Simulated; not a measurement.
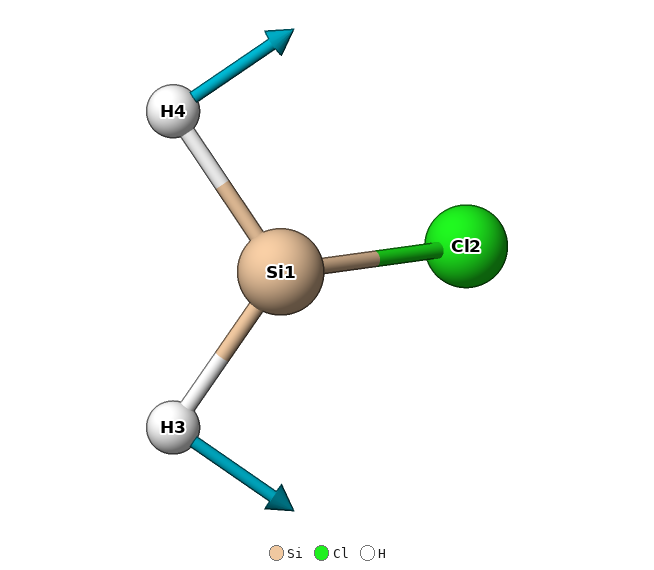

The arrows show one normal mode. State: neutral, doublet. Harmonic vibrations computed with UKS PBE0-D4/def2-TZVP at a stationary point of the same level.

Question: Describe the motion.

Answer: Mostly H–Si–H bending.

Question: Estimate its harmonic wavenumber.

Answer: 912 cm⁻¹; it is mode 4 of 6 counted from the lowest.

Run time: the PBE0-D4/def2-TZVP vibrational analysis behind this (4 atoms in its input) took 6 s on 4 threads (processor not recorded). The program was a development build.
